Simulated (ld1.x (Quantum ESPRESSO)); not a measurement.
# Pseudopotential generation for Yb: TM, PBE

Do these settings give a usable potential? It is generated, then checked for transferability, scattering, ghosts and hardness.

Program: ld1.x (Quantum ESPRESSO) 7.5. Reference atom: PBE, scalar-relativistic, spherical and spin-unpolarised. All values are calculated.

**1. The atom and the settings**

The settings as typed:

```json
{
  "element": "ytterbium (Yb, Z = 70)",
  "type": "norm-conserving Troullier–Martins (Kleinman–Bylander form)",
  "frozen core": "[Xe]",
  "valence charge": "16",
  "reference configuration": "4f14 5d0 6s2 6p0",
  "partial waves": "6s (bound): rc 3.50 bohr; 6p (bound, empty): rc 3.25 bohr; 5d (bound, empty): rc 0.60 bohr; 4f (bound): rc 0.65 bohr",
  "local potential": "all-electron potential smoothed inside 0.90 bohr (lloc = -1)",
  "core correction": "Bessel-smoothed model core, default radius (core density twice the valence density)"
}
```

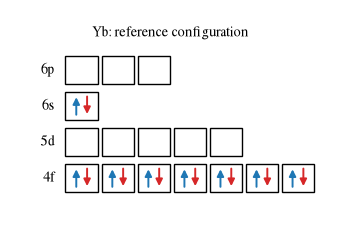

The outer shells as boxes. The arrows follow Hund's rule for the drawing; the calculation itself is spin-unpolarised.

**2. Generation**

Yb.in reads:

```
 &input
   title='Yb', zed=70., rel=1, dft='PBE', iswitch=3,
   config='[Xe] 4f14 5d0 6s2 6p0',
   nld=4, rlderiv=3.80, eminld=-2.0, emaxld=5.0, deld=0.02
 /
 &inputp
   pseudotype=2, tm=.true., lloc=-1, rcloc=0.90,
   nlcc=.true., new_core_ps=.true.,
   file_pseudopw='Yb.UPF', file_wfcaegen='ae.wfc', file_wfcncgen='nc.wfc', file_beta='beta', file_chi='chi'
 /
4
6S  1  0   2.00   0.00  3.50  3.50  0.0
6P  2  1   0.00   0.00  3.25  3.25  0.0
5D  3  2   0.00   0.00  0.60  0.60  0.0
4F  4  3  14.00   0.00  0.65  0.65  0.0
 &test
   configts(1)='4f14 5d0 6s2 6p0'
 /
```

On the command line:

```bash
ld1.x < Yb.in > Yb.out
```

What the program wrote to Yb.out (without the banner and most projector matrices):

```text
     Program LD1 v.7.5
     --------------------------- All-electron run ----------------------------

     Yb
     scalar relativistic calculation

     atomic number is 70.00
     dft =PBE   lsd =0 sic =0 latt =0  beta=0.20 tr2=1.0E-14
     Exchange-correlation= PBE
                           (   1   4   3   4   0   0   0)
     mesh =1269 r(mesh) =  99.63413 a.u. xmin = -7.00 dx = 0.01250
     1 Ry =  13.60569312 eV, c = 137.03599908

     n l     nl                  e(Ry)          e(Ha)          e(eV)
     1 0     1S 1( 2.00)     -4501.4844     -2250.7422    -61245.8154
     2 0     2S 1( 2.00)      -762.6556      -381.3278    -10376.4579
     2 1     2P 1( 6.00)      -672.0889      -336.0445     -9144.2359
     3 0     3S 1( 2.00)      -171.9014       -85.9507     -2338.8370
     3 1     3P 1( 6.00)      -144.6057       -72.3028     -1967.4603
     4 0     4S 1( 2.00)       -33.8182       -16.9091      -460.1197
     4 1     4P 1( 6.00)       -24.8609       -12.4305      -338.2503
     3 2     3D 1(10.00)      -111.3992       -55.6996     -1515.6638
     5 0     5S 1( 2.00)        -4.0368        -2.0184       -54.9231
     5 1     5P 1( 6.00)        -2.0154        -1.0077       -27.4211
     4 2     4D 1(10.00)       -13.0777        -6.5388      -177.9311
     4 3     4F 1(14.00)        -0.2214        -0.1107        -3.0118
     5 2     5D 1( 0.00)        -0.0489        -0.0245        -0.6658
     6 0     6S 1( 2.00)        -0.2880        -0.1440        -3.9184
     6 1     6P 1( 0.00)        -0.0813        -0.0406        -1.1057

     final scf error:  2.3E-15 reached in  38 iterations

     Etot =  -28119.618122 Ry,  -14059.809061 Ha, -382586.894903 eV

     Ekin =   30648.268580 Ry,   15324.134290 Ha,  416990.937056 eV
     Encl =  -69224.606105 Ry,  -34612.303052 Ha, -941848.747218 eV
     Eh   =   11042.278697 Ry,    5521.139348 Ha,  150237.855324 eV
     Exc  =    -585.559294 Ry,    -292.779647 Ha,   -7966.940066 eV

     normalization and overlap integrals

     s(1S/1S) =  1.000000  <r> =   0.0197  <r2> =    0.0005  r(max) =   0.0123
     s(2S/2S) =  1.000000  <r> =   0.0833  <r2> =    0.0082  r(max) =   0.0708
     s(2P/2P) =  1.000000  <r> =   0.0741  <r2> =    0.0067  r(max) =   0.0572
     s(3S/3S) =  1.000000  <r> =   0.2167  <r2> =    0.0537  r(max) =   0.1997
     s(3P/3P) =  1.000000  <r> =   0.2162  <r2> =    0.0542  r(max) =   0.1972
     s(4S/4S) =  1.000000  <r> =   0.4879  <r2> =    0.2688  r(max) =   0.4557
     s(4P/4P) =  1.000000  <r> =   0.5182  <r2> =    0.3057  r(max) =   0.4790
     s(3D/3D) =  1.000000  <r> =   0.1961  <r2> =    0.0451  r(max) =   0.1595
     s(5S/5S) =  1.000000  <r> =   1.2082  <r2> =    1.6466  r(max) =   1.0661
     s(5P/5P) =  1.000000  <r> =   1.4508  <r2> =    2.4071  r(max) =   1.2386
     s(4D/4D) =  1.000000  <r> =   0.5600  <r2> =    0.3644  r(max) =   0.4912
     s(4F/4F) =  1.000001  <r> =   0.7913  <r2> =    0.8865  r(max) =   0.4851
     s(5D/5D) =  1.000000  <r> =   3.9147  <r2> =   20.6167  r(max) =   2.1202
     s(6S/6S) =  1.000000  <r> =   3.9257  <r2> =   17.6385  r(max) =   3.2838
     s(6P/6P) =  1.000000  <r> =   5.8547  <r2> =   39.8916  r(max) =   4.6600

     ------------------------ End of All-electron run ------------------------

     --------------------- Generating NC pseudopotential ---------------------

      Generating local potential from pseudized AE potential:
      Matching radius rcloc =   0.9000

      Local pseudo, rcloc= 0.906 Estimated cut-off energy=    30.31 Ry

      Computing core charge for nlcc:

       r > 0.60 : true rho core
      Core charge pseudized with two Bessel functions
      Integrated core pseudo-charge :  35.31

      Wfc   6S  rcut= 3.496  Using Troullier-Martins method

      Wfc   6P  rcut= 3.243  Using Troullier-Martins method

      Wfc   5D  rcut= 0.607  Using Troullier-Martins method

      Wfc   4F  rcut= 0.655  Using Troullier-Martins method

     ------------------- End of pseudopotential generation -------------------

     [... the all-electron block is printed once more ...]


     Computing logarithmic derivative in   3.79155

       Warning: n=3, l=2 expected 0 nodes, found 1
       Setting wfc to zero for this iteration
       (This warning will only be printed once per wavefunction)

     Computing logarithmic derivative in   3.79155
     Computing the partial wave expansion
     R is outside the sphere for l=    0 j= 0.00
     R is outside the sphere for l=    1 j= 0.00
     R is outside the sphere for l=    2 j= 0.00
     R is outside the sphere for l=    3 j= 0.00

     ---------------------- Testing the pseudopotential ----------------------

     Yb
     scalar relativistic calculation

     atomic number is 70.00   valence charge is 16.00
     dft =PBE   lsd =0 sic =0 latt =0  beta=0.20 tr2=1.0E-14
     mesh =1269 r(mesh) =  99.63413 xmin = -7.00 dx = 0.01250

     n l     nl             e AE (Ry)        e PS (Ry)    De AE-PS (Ry)
     4 3     4F   1(14.00)       -0.22136       -0.22037       -0.00099
     3 2     5D   1( 0.00)       -0.04894       -0.04894        0.00000
     1 0     6S   1( 2.00)       -0.28800       -0.28800        0.00000
     2 1     6P   1( 0.00)       -0.08127       -0.08127       -0.00000

     eps = 8.9E-15  iter = 10

     Etot =  -28119.618122 Ry,  -14059.809061 Ha, -382586.894903 eV
     Etotps =  -383.929330 Ry,    -191.964665 Ha,   -5223.624642 eV

     Ekin =     683.346612 Ry,     341.673306 Ha,    9297.404299 eV
     Encl =    -867.093895 Ry,    -433.546948 Ha,  -11797.413447 eV
     Ehrt =     253.439410 Ry,     126.719705 Ha,    3448.218838 eV
     Ecxc =    -187.486099 Ry,     -93.743049 Ha,   -2550.878322 eV
     (Ecc =    -130.113080 Ry,     -65.056540 Ha,   -1770.278633 eV)
     Epseu=    -266.135358 Ry,    -133.067679 Ha,   -3620.956011 eV

     ---------------------- End of pseudopotential test ----------------------
```

It took 2.3 s on 1 thread of Neoverse-V2, shared host. (Generation and the later configuration tests together.)

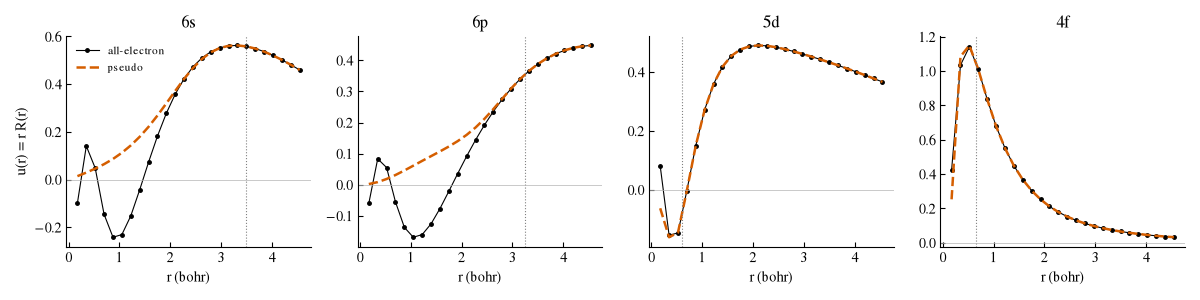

All-electron and pseudo partial waves (6s, 6p, 5d, 4f), with the matching radii dotted. The curves join 26 sampled radii, too few to resolve the innermost nodes.

(Continued in part 2 of 2.)
